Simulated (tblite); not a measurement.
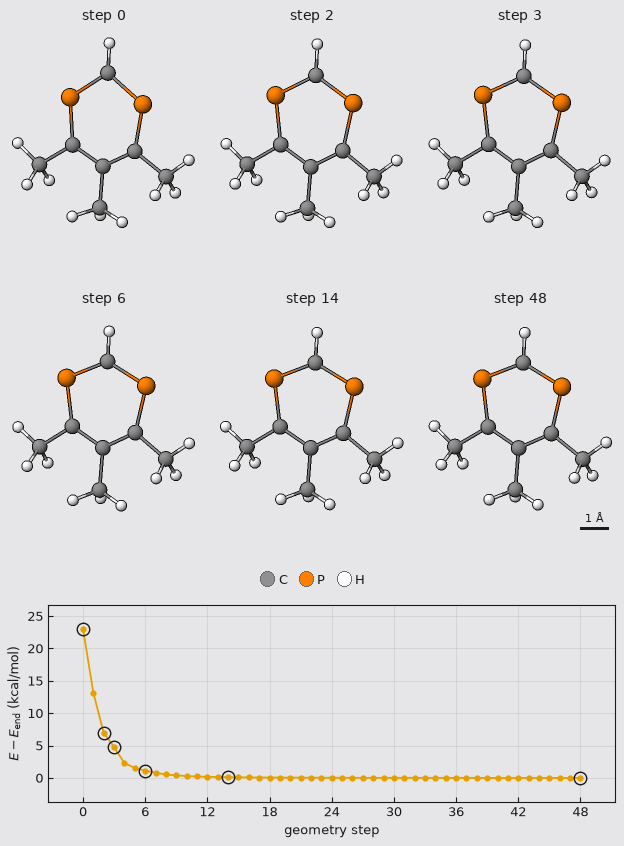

Frames of a relaxation of C₇H₁₀P₂, marked on the history of the run. A ball-and-stick model, seen at a tilt.

These are results of GFN2-xTB geometry optimisation, gas phase in tblite 0.8.0, not measurements. 

Describe the path.

Answer. The energy falls by 23.1 kcal/mol in 48 geometry steps. The largest move after the best rigid fit is that of a C atom, 0.25 Å. Largest moves by element: C 0.25 Å, H 0.24 Å, P 0.16 Å. Some distances before and after: C–H 1.133 → 1.089 Å, C–C 1.365 → 1.396 Å, C–P 1.717 → 1.746 Å, C–P 1.747 → 1.721 Å. Bond angles that change, for instance: P–C–P 109.5° → 130.6°, C–P–C 119.0° → 103.9°, C–P–C 117.7° → 104.2°. From step 0 to 2: a P atom moves most (0.12 Å), energy −16.1 kcal/mol. From step 2 to 3: an H atom moves most (0.03 Å), energy −2.22 kcal/mol. From step 3 to 6: an H atom moves most (0.12 Å), energy −3.61 kcal/mol. From step 6 to 14: an H atom moves most (0.06 Å), energy −1.02 kcal/mol. From step 14 to 48: an H atom moves most (0.06 Å), energy −0.12 kcal/mol.

```
step  E − E(0), kcal/mol
   0                0.00
   1               -9.91
   2              -16.09
   3              -18.31
   4              -20.76
   5              -21.52
   6              -21.93
   7              -22.25
   8              -22.53
   9              -22.67
  10              -22.76
  12              -22.89
  14              -22.94
  16              -22.98
  18              -23.00
  20              -23.01
  22              -23.02
  24              -23.03
  26              -23.04
  28              -23.04
  30              -23.04
  32              -23.05
  34              -23.05
  36              -23.05
  38              -23.05
  40              -23.06
  42              -23.06
  44              -23.06
  46              -23.06
  48              -23.06
```
